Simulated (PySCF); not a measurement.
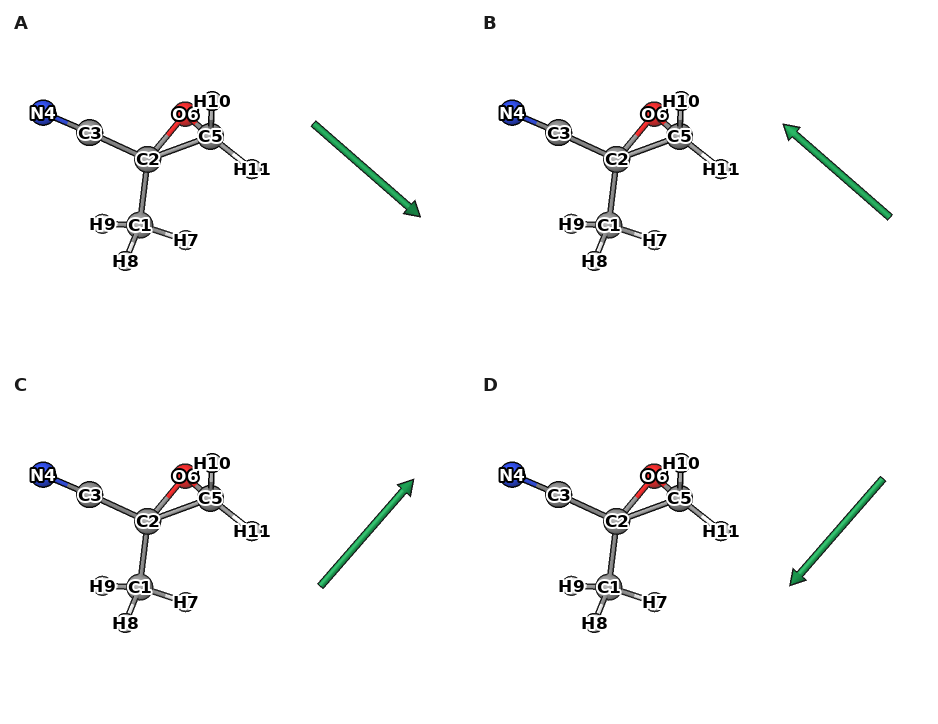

The same molecule four times, each with an arrow. The computed structure is the end point of a PBE0-D3(BJ)/def2-SVP optimisation. No frequency run is at hand to confirm it as a minimum. Level of theory: PBE0/6-31+G*, gas phase (PySCF 2.14.0).

### Which arrow points along the dipole moment, from the negative to the positive end?

A. The dipole moment is 4.10 D; it points from the side of N4 to the side of H7, H11 (the outermost atoms at the two ends).

The TDDFT PBE0/6-31+G* run behind this (11 atoms in its input) needed 12 s of wall time on one thread (processor not recorded).
